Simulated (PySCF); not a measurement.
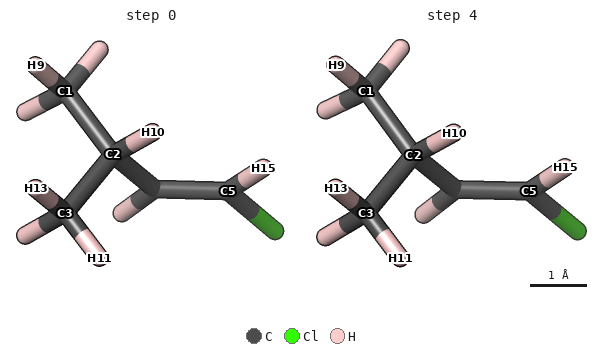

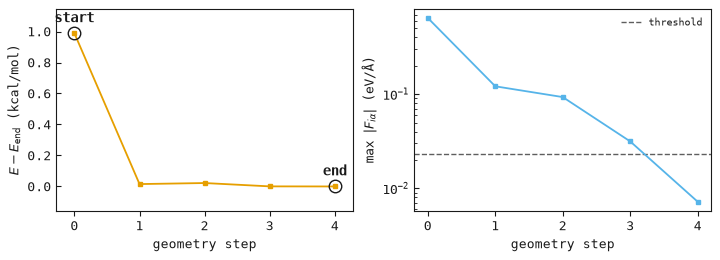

First and last geometry of a relaxation of C₅H₉Cl, with the history of the run. Style: stick. Shown at a tilt.

The start comes from GFN2-xTB.

Level of theory: PySCF 2.14.0, density-fitted response routines, PBE0-D3(BJ)/def2-SVP geometry optimisation, gas phase. 

Did the run converge, and what did it change?

It converged. The atom that moves furthest after the best rigid fit is an H atom (0.044 Å). By element the largest moves are H 0.044 Å, Cl 0.029 Å, C 0.020 Å. Near-neighbour distances that change, for instance: C–H 1.081 → 1.097 Å, C–C 1.320 → 1.332 Å, C–Cl 1.724 → 1.729 Å. After 4 geometry steps the energy has fallen by 0.99 kcal/mol. Largest force component: 0.64 eV/Å at the start, 0.0072 eV/Å at the end. The run took about 30 core-seconds on a shared host.
